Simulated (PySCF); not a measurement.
```xyz
22

C    -1.2345   -0.8364    1.7770
Si   -1.0735   -0.1066    0.0290
C    -1.1265    1.7949    0.0610
C    -2.3480   -0.8377   -1.1806
O     0.3826   -0.5696   -0.5967
Si    1.9828   -0.6982   -0.4615
O     2.6523   -0.7905   -1.9348
C     2.7471    0.8894    0.2609
Cl    2.2071    1.1209    1.9387
H    -0.4517   -0.4541    2.4256
H    -2.1889   -0.5877    2.2299
H    -1.1477   -1.9190    1.7628
H    -2.1048    2.1618    0.3549
H    -0.4031    2.1897    0.7685
H    -0.8962    2.2146   -0.9144
H    -2.2062   -0.4560   -2.1871
H    -3.3591   -0.5902   -0.8746
H    -2.2738   -1.9199   -1.2277
H     2.2762   -1.8609    0.3658
H     2.2744   -1.3572   -2.6022
H     3.8325    0.8498    0.2893
H     2.4486    1.7821   -0.2846
```

Geometry: GFN2-xTB.

Level of theory: PBE0/6-31G*, SCF density, gas phase, non-relativistic in PySCF 2.14.0.

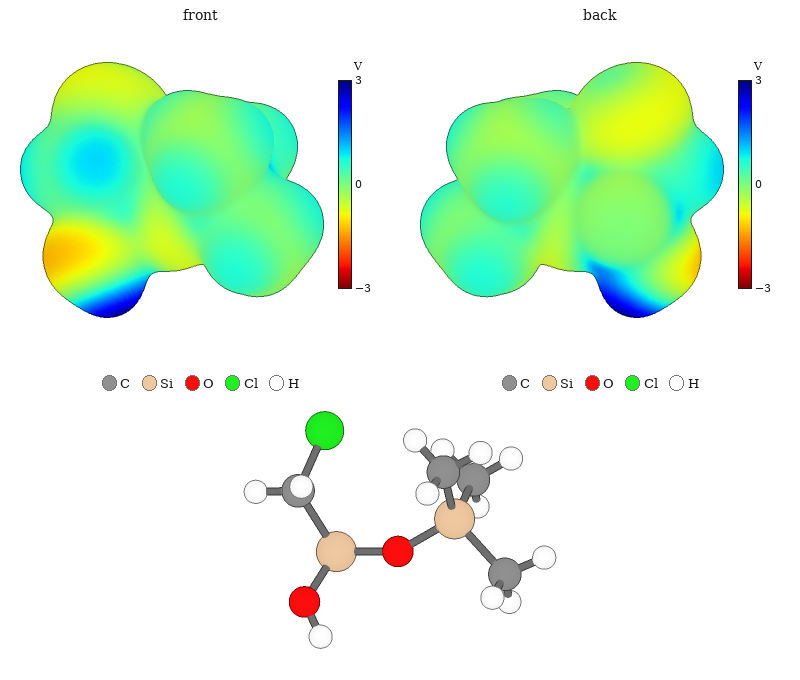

C4H13ClO2Si2. The electrostatic potential painted on the density surface at 0.002 e/bohr³, seen from the front and from behind; red is negative and blue positive. The bare structure is drawn below in the same view.

**Where is the surface potential most negative and most positive?**

The most negative region (about −1.2 V) lies over O7, the most positive (about +2.8 V) over H20. Cl9 shows a σ-hole: about +0.1 V at the tip opposite its bond, against about −0.6 V on its flanks. O7 is a likely acceptor of a hydrogen bond.

**How polar is the molecule by this calculation?**

Its dipole moment is 2.06 D.

Cost: the PBE0/6-31G* NMR shielding run behind this (22 atoms in its input) took 76 s (wall time) on one thread of Intel Xeon Platinum 8259CL, with a peak memory of 0.85 GiB. The host was shared, so the time is rough.
